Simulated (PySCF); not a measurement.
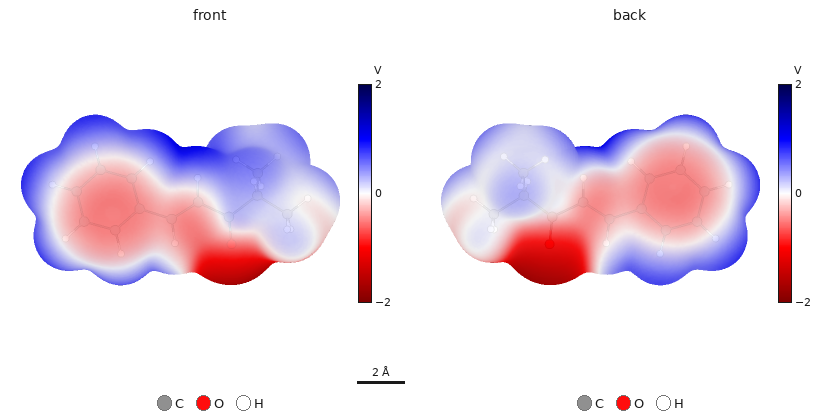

Figure 1: C12H14O (SMILES CC(C)C(=O)/C=C/c1ccccc1). The molecular electrostatic potential painted on the density surface at 0.001 e/bohr³, seen from the front and from behind; red is negative and blue positive.

Geometry: PBE0-D3(BJ)/def2-SVP.

Level of theory: PySCF, PBE0/pcSseg-1, SCF density, gas phase, non-relativistic.

```xyz
27

C    -3.0856    0.6686    1.2236
C    -3.0101    0.1791   -0.2263
C    -4.2770   -0.5419   -0.6518
C    -1.7848   -0.7095   -0.3855
O    -1.8804   -1.9138   -0.5054
C    -0.4681   -0.0254   -0.3587
C     0.6697   -0.7415   -0.4196
C     2.0423   -0.2489   -0.4118
C     2.3664    1.1182   -0.3538
C     3.6913    1.5343   -0.3468
C     4.7245    0.5953   -0.3968
C     4.4214   -0.7636   -0.4552
C     3.0934   -1.1793   -0.4630
H    -2.1705    1.1953    1.5347
H    -3.9330    1.3586    1.3537
H    -3.2323   -0.1820    1.9078
H    -2.8484    1.0623   -0.8721
H    -5.1574    0.1051   -0.5213
H    -4.2263   -0.8522   -1.7055
H    -4.4183   -1.4528   -0.0519
H    -0.4602    1.0666   -0.2921
H     0.5395   -1.8287   -0.4831
H     1.5693    1.8637   -0.3158
H     3.9248    2.6006   -0.3022
H     5.7658    0.9260   -0.3908
H     5.2242   -1.5035   -0.4954
H     2.8537   -2.2447   -0.5091
```

### Where is the surface potential most negative and most positive?

The most negative region (about −1.7 V, or −39 kcal/mol for a unit charge) lies over O5, the most positive (about +1.0 V, or +23 kcal/mol for a unit charge) over H21 and H23. O5 is a likely acceptor of a hydrogen bond.

### How polar is the molecule by this calculation?

Its dipole moment is 3.18 D.

The PBE0/pcSseg-1 NMR shielding run behind this (27 atoms in its input) took 37 s of wall time on 2 threads of AMD EPYC 9R45, with a peak memory of 2.1 GiB. The host was shared with other jobs, which can slow a run.
